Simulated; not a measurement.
C₆H₁₁NSi (SMILES C=C[Si](N)(C=C)C=C)

```xyz
19

C    -1.9475   -0.1032   -1.9227
C    -1.6438    0.4221   -0.7385
Si   -0.0467    0.0871    0.1626
N    -0.4442   -0.7918    1.5842
C     0.7722    1.6812    0.6738
C     0.7123    2.1739    1.9083
C     1.1174   -0.8071   -0.9925
C     1.4692   -2.0798   -0.8316
H    -2.8854    0.1082   -2.4300
H    -1.2644   -0.7737   -2.4376
H    -2.3669    1.0909   -0.2720
H    -1.2043   -1.4506    1.5756
H     0.2580   -1.0406    2.2615
H     1.3307    2.2444   -0.0739
H     0.1665    1.6585    2.6939
H     1.1969    3.1061    2.1872
H     1.5441   -0.2664   -1.8382
H     2.1545   -2.5886   -1.5047
H     1.0813   -2.6706   -0.0053
```

Geometry: PBE0-D4/def2-TZVP.

Method: RKS PBE0-D4/def2-TZVPP.

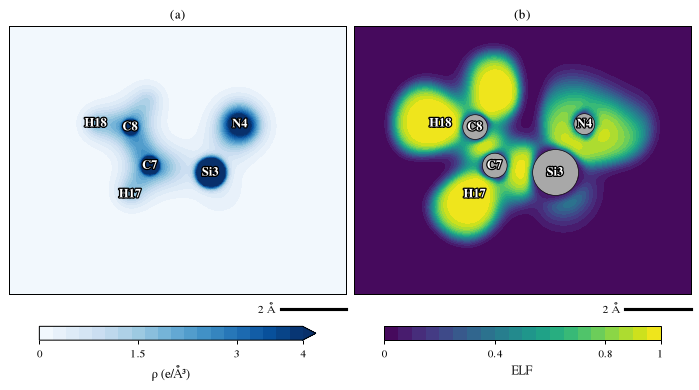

Figure 1. (a) total electron density; (b) ELF on the plane of atoms N4, Si3 and C7. Grey discs cover the atomic cores in the ELF map.

What do the fields say about this system?

Answer.
- Atoms in the plane: Si, N, C and H.
- C–C (1.33 Å): the density is about 2.4 e/Å³ at the midpoint; the ELF peaks at about 0.95 between the atoms: a short, multiple covalent bond.
- Si–N (1.72 Å): ρ is about 1.1 e/Å³ halfway; the ELF peaks at about 0.90 between the atoms: a shared but strongly polarised pair.
- C–Si (1.87 Å): ρ is about 0.99 e/Å³ halfway; the ELF peaks at about 0.95 between the atoms (localised, covalent bonding).
- C–H (1.09 Å): the density is about 2 e/Å³ at the midpoint; the ELF climbs to about 1 towards the hydrogen, as it does in any bond to H (a covalent bond by its length).
- The ELF also peaks beside N4, away from the bonds: lone-pair regions.

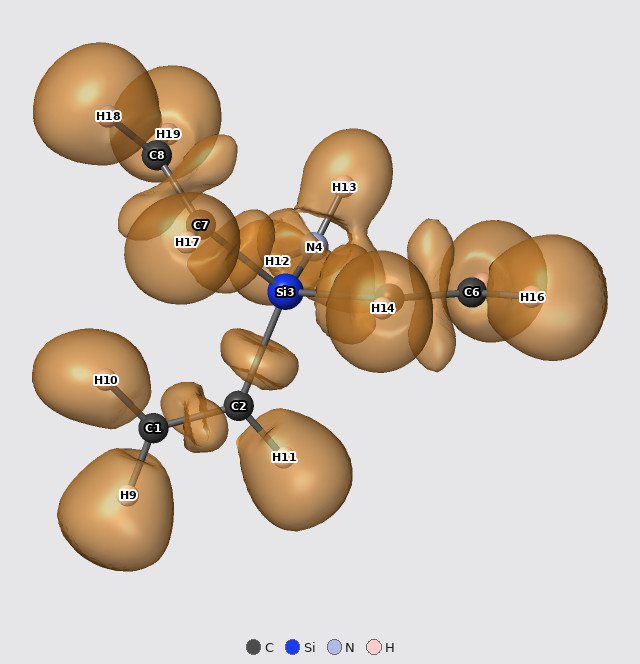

Figure 2. Isosurface of the electron localisation function at 0.8 (orange), seen across its widest extent. Only the valence region is drawn (cores and ρ < 0.01 e/Å³ removed).

Describe the localisation domains.

Answer. At this value the surface marks out three regions between bonded C–C atoms (shared pairs), three regions between bonded C–Si atoms (shared pairs), nine regions around hydrogen nuclei and one joined region spread over several atoms (H, N), in which their bonds and any lone pairs are merged.

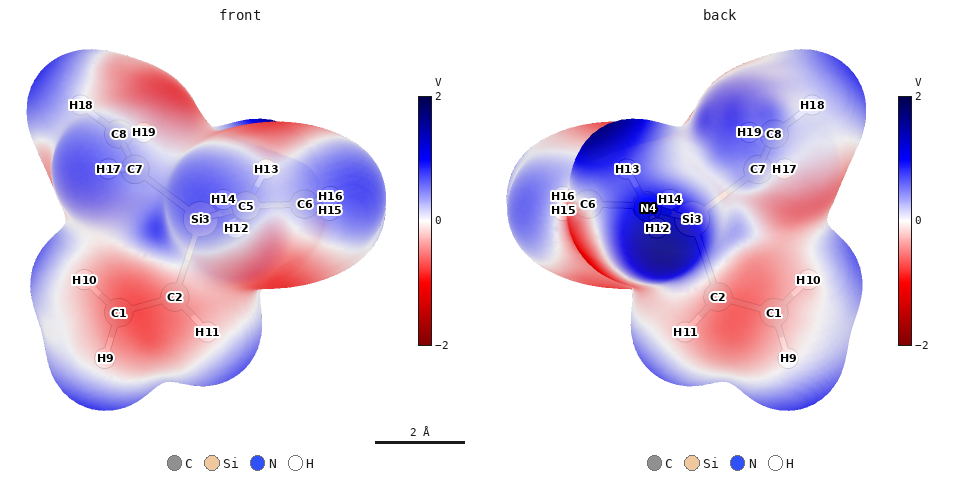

Figure 3. The molecular electrostatic potential painted on the density surface at 0.002 e/bohr³, seen from the front and from behind; the colour scale runs from red (negative) to blue (positive).

Which sites attract a positive test charge, and which a negative one?

Answer. A positive charge is drawn to the negative regions and a negative charge to the positive ones. The most negative region (about −1.1 V) lies over N4, the most positive (about +1.6 V) over H12 and H13. N4 is a likely acceptor of a hydrogen bond.

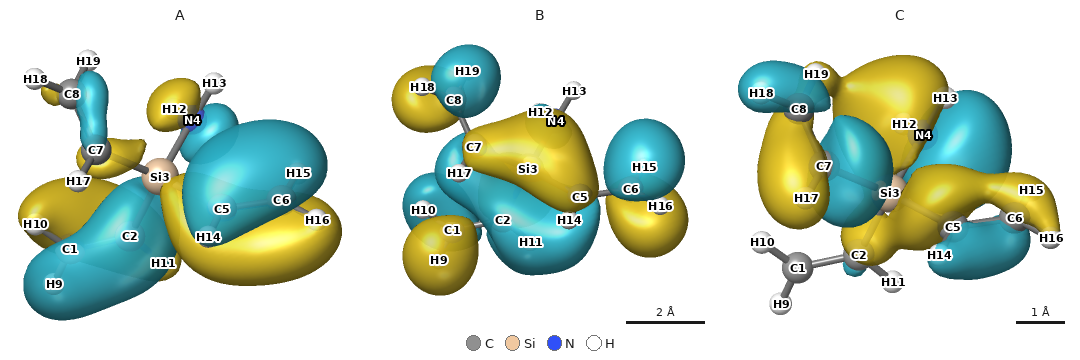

Figure 4. Three frontier orbitals at ±0.06 Å⁻³ᐟ² (yellow and cyan are the two phases), in no order.

Which picture is the HOMO−1, the HOMO and the LUMO?

Answer. A is the HOMO−1 (−7.59 eV). Its weight (Hirshfeld) is mainly on C6 (about 25 %), C5 (about 25 %), C2 (about 15 %), C1 (about 15 %) and Si3 (about 5 %). C is the HOMO (−7.25 eV). By Hirshfeld shares it lies mainly on N4 (about 50 %), C7 (about 10 %) and Si3 (about 10 %). B is the LUMO (−0.67 eV). Its weight (Hirshfeld) is mainly on C6 (about 20 %), C5 (about 15 %), C1 (about 15 %), Si3 (about 15 %), C2 (about 10 %) and C8 (about 10 %).

What is the HOMO–LUMO gap?

Answer. 6.58 eV between the orbital energies.

Time and hardware: the PBE0-D4/def2-TZVPP single point behind this (19 atoms in its input) took 7 s (wall time) on one NVIDIA H100 GPU, with 4 threads of AMD EPYC 7R13. The command was `dft run in.yaml --threads 4 --pin off --events-out ev --progress --plain --max-ram 66560MiB --backend cuda --devices 0, --max-vram 37GiB`. The host and GPU were shared with other jobs. The program was a development build.
